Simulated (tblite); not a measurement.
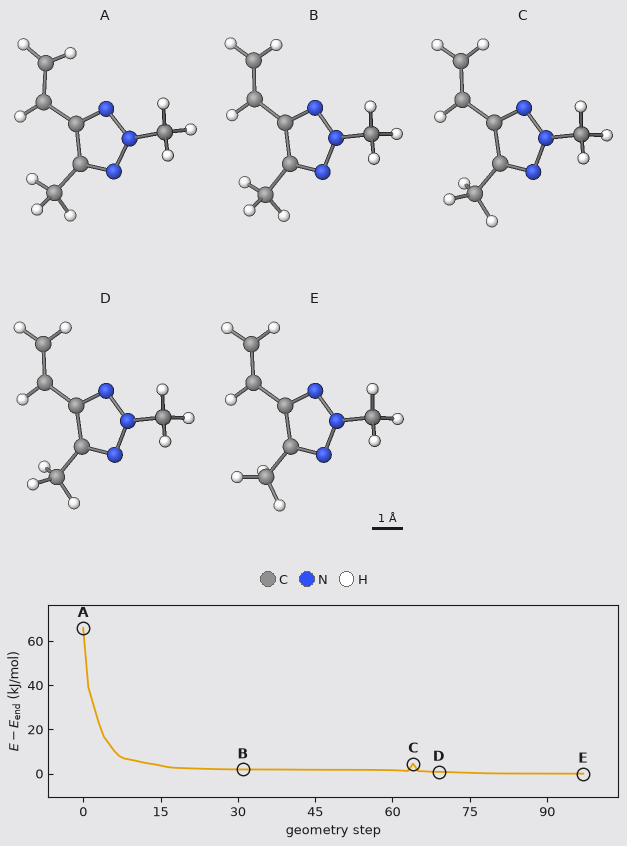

Frames of a relaxation of C6H9N3, marked on the history of the run. The picture is a ball-and-stick view, seen at a tilt.

Method: GFN2-xTB geometry optimisation, gas phase (tblite). 

### What happens along the run?

The largest move after the best rigid fit is that of an H atom, 0.90 Å. Largest moves by element: H 0.90 Å, C 0.16 Å, N 0.08 Å. Near-neighbour distances that change, for instance: N–N 1.357 → 1.308 Å, C–H 1.134 → 1.088 Å, C–C 1.482 → 1.443 Å, C–C 1.379 → 1.416 Å. Bond angles that change, for instance: C–C–C 114.0° → 123.8°, C–C–H 122.8° → 115.0°, N–N–N 107.3° → 115.0°. Groups turn about C–C by about 45°. The energy falls by 65.9 kJ/mol in 97 geometry steps. Cost: 1 s on 1 thread of Arm Neoverse N1, on a shared host. From step 0 to 31: an H atom moves most (0.31 Å), energy −64.0 kJ/mol. From step 31 to 64: an H atom moves most (0.51 Å), energy +2.62 kJ/mol. From step 64 to 69: H atoms move most (0.09 Å), energy −3.71 kJ/mol. From step 69 to 97: H atoms move most (0.39 Å), energy −0.82 kJ/mol.
